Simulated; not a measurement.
# Calculations on C2H5NO2Si

### Relaxation

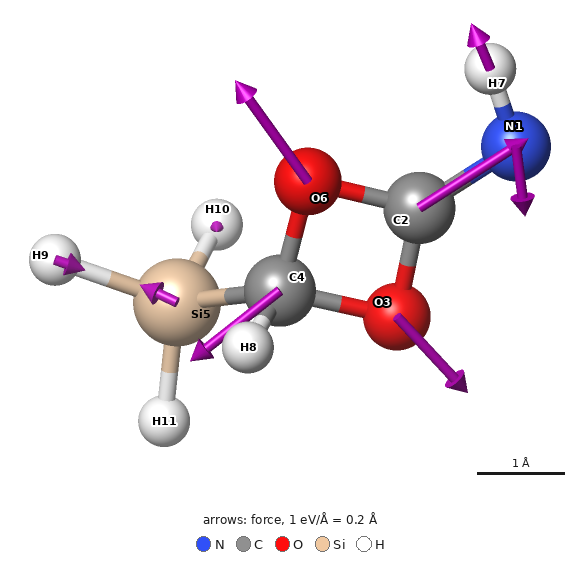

Starting geometry of C₂H₅NO₂Si with the computed forces as purple arrows. A ball-and-stick model, seen from a free direction.

The run was meant to prepare an end point of a later path (torsion) calculation, from a guessed geometry; whether the relaxed structure still is that end point isn't judged here.

All numbers below come from RKS PBE-D4/STO-3G. Settings: no spin polarisation; force threshold 0.015 eV/Å; at most 40 steps.

> What follows when this structure is relaxed?

It isn't relaxed: the largest force vector, on O6, is 7.67 eV/Å. The final displacements follow the starting forces only in part (cosine between the two patterns 0.61). Over 6 geometry steps the energy falls by 1.273 eV. Largest force component: 7 eV/Å at the start, 0.0085 eV/Å at the end. The atom that moves furthest after the best rigid fit is O6 (0.14 Å). Largest moves by element: O 0.14 Å, H 0.13 Å, C 0.10 Å, N 0.08 Å, Si 0.06 Å. Among the contacts that change: C4–O6 1.387 → 1.517 Å, C2–O6 1.348 → 1.462 Å, O3–C4 1.409 → 1.518 Å, Si5–H9 1.547 → 1.455 Å. Bond angles that change, for instance: N1–C2–O3 133.6° → 126.2°, N1–C2–O6 131.2° → 137.3°, C4–Si5–H11 113.3° → 108.1°.

Limits of the set-up: STO-3G is a minimal basis, so the numbers are rough.

### Relaxation

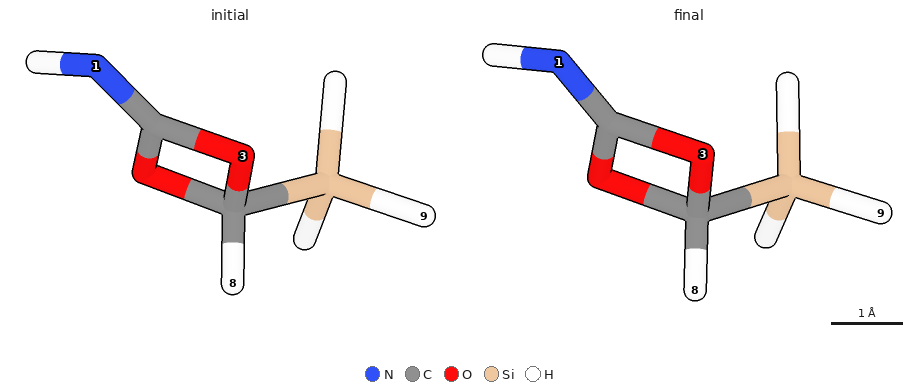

The structure of C2H5NO2Si before (left) and after (right) a relaxation, at one scale.

Style: stick. Shown from a free direction.

The run was meant to prepare an end point of a later path (torsion) calculation, from a guessed geometry; whether the relaxed structure still is that end point isn't judged here.

All numbers below come from RKS PBE-D4/STO-3G.

Input file:
```yaml
crystal:
  periodic: [false, false, false]
  atoms:
    - { symbol: "N", position_ang: [2.0731, -2.0736, 0.0162] }
    - { symbol: C, position_ang: [0.9629, -1.3322, 0.0495] }
    - { symbol: O, position_ang: [-0.0476, -1.1033, -0.8455] }
    - { symbol: C, position_ang: [-0.5874, -0.2549, 0.1419] }
    - { symbol: Si, position_ang: [-0.8904, 1.5669, -0.3769] }
    - { symbol: O, position_ang: [0.4617, -0.5267, 1.0076] }
    - { symbol: H, position_ang: [2.5337, -1.914, 0.9048] }
    - { symbol: H, position_ang: [-1.5469, -0.7006, 0.5164] }
    - { symbol: H, position_ang: [-1.9868, 1.63707, -1.46622] }
    - { symbol: H, position_ang: [-1.41255, 2.32809, 0.77766] }
    - { symbol: H, position_ang: [0.30456, 2.21895, -0.92966] }
basis:
  gaussian: { orbitals: STO-3G }
hamiltonian:
  xc: pbe
  dispersion: d4
relax:
  f_tol: 0.015
  max_steps: 40
```

Launched with:
```bash
dft run input.yaml --threads 1 --pin off --max-ram 2048MiB --backend cpu --events-out ev --progress --plain --runs-dir out
```

Question: Summarise the run.

Answer: The atom that moves furthest after the best rigid fit is O6 (0.14 Å). By element the largest moves are O 0.14 Å, H 0.12 Å, C 0.11 Å, N 0.09 Å, Si 0.06 Å. Some distances before and after: C4–O6 1.387 → 1.517 Å, C2–O6 1.348 → 1.462 Å, O3–C4 1.409 → 1.518 Å, Si5–H9 1.547 → 1.455 Å. Bond angles that change, for instance: N1–C2–O3 133.6° → 126.2°, N1–C2–O6 131.2° → 137.4°, C4–Si5–H11 113.3° → 109.2°. After 7 geometry steps the energy has fallen by 29.2 kcal/mol. Largest force component: 7.1 eV/Å at the start, 0.0067 eV/Å at the end. Cost: 18 s on 1 thread of Intel(R) Xeon(R) Platinum 8488C (Sapphire Rapids), on a shared host, peak memory 0.17 GiB.

Limits of the set-up: STO-3G is a minimal basis, so the numbers are rough.

### Path

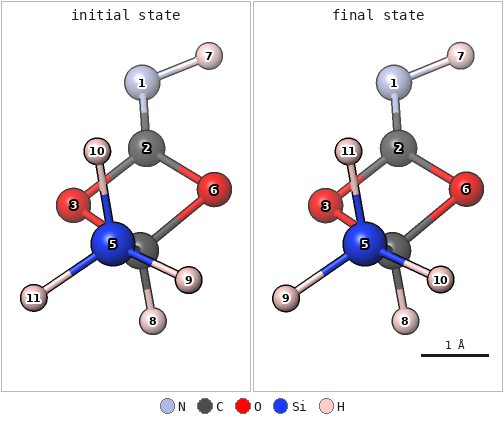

The two relaxed end points of a path for C2H5NO2Si. The picture is a ball-and-stick view, seen from a free direction.

All numbers below come from RKS PBE-D4/STO-3G.

Input file:
```yaml
crystal:
  periodic: [false, false, false]
  atoms:
    - { symbol: "N", position_ang: [2.089418, -2.069844, -0.065758] }
    - { symbol: C, position_ang: [1.01531, -1.325912, 0.097146] }
    - { symbol: O, position_ang: [-0.030651, -1.108971, -0.87845] }
    - { symbol: C, position_ang: [-0.68068, -0.210264, 0.158366] }
    - { symbol: Si, position_ang: [-0.892854, 1.622042, -0.364621] }
    - { symbol: O, position_ang: [0.439453, -0.48387, 1.143907] }
    - { symbol: H, position_ang: [2.629185, -1.989723, 0.865018] }
    - { symbol: H, position_ang: [-1.640702, -0.673792, 0.522391] }
    - { symbol: H, position_ang: [-1.363056, 2.366179, 0.793603] }
    - { symbol: H, position_ang: [0.384509, 2.141342, -0.823715] }
    - { symbol: H, position_ang: [-1.884633, 1.675912, -1.427487] }
basis:
  gaussian: { orbitals: STO-3G }
hamiltonian:
  xc: pbe
  dispersion: d4
neb:
  order_check: false
  images: 7
  f_tol: 0.05
  max_iterations: 60
  initial_path: idpp
  final_atoms:
    - { symbol: "N", position_ang: [1.71658331, -2.36623103, -0.32985355] }
    - { symbol: C, position_ang: [0.88994579, -1.41545953, 0.05275147] }
    - { symbol: O, position_ang: [-0.4963585, -1.27969726, -0.33818839] }
    - { symbol: C, position_ang: [-0.51634344, -0.02503414, 0.51650127] }
    - { symbol: Si, position_ang: [-0.90888424, 1.59897483, -0.4243189] }
    - { symbol: O, position_ang: [0.93801003, -0.22437501, 0.89865686] }
    - { symbol: H, position_ang: [2.65151188, -2.13811986, 0.15786111] }
    - { symbol: H, position_ang: [-1.17910762, -0.17984221, 1.41392983] }
    - { symbol: H, position_ang: [-2.29766348, 1.54692177, -0.85436745] }
    - { symbol: H, position_ang: [-0.71307269, 2.70939787, 0.49503549] }
    - { symbol: H, position_ang: [-0.01932204, 1.71656355, -1.56760773] }
```

Run as
```bash
dft run input.yaml --threads 1 --pin off --max-ram 2048MiB --backend cpu --events-out ev --progress --plain --runs-dir out
```

> What barrier does the band find between them, and by what path?

The two ends have the same energy, and the highest point, image 4, lies 0.92 kcal/mol above the start. The motion is a rotation about the C4–Si5 bond by about 120°. No bond forms or breaks between the ends. The band converged in 3 iterations, with a climbing image at the top. At the top, the vibrational analysis gives one imaginary mode (82i cm⁻¹), as a transition state must have.

Energies of the converged images:

| image | path (Å) | E (kcal/mol) |
| --- | --- | --- |
| 0 | 0.00 | 0.00 |
| 1 | 0.51 | 0.13 |
| 2 | 1.01 | 0.45 |
| 3 | 1.52 | 0.78 |
| 4 | 2.03 | 0.92 |
| 5 | 2.54 | 0.80 |
| 6 | 3.04 | 0.48 |
| 7 | 3.55 | 0.15 |
| 8 | 4.05 | 0.00 |

The geometry at the top of the path:

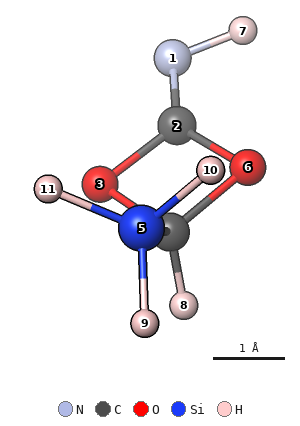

Limits of the set-up: STO-3G is a minimal basis, so the numbers are rough.
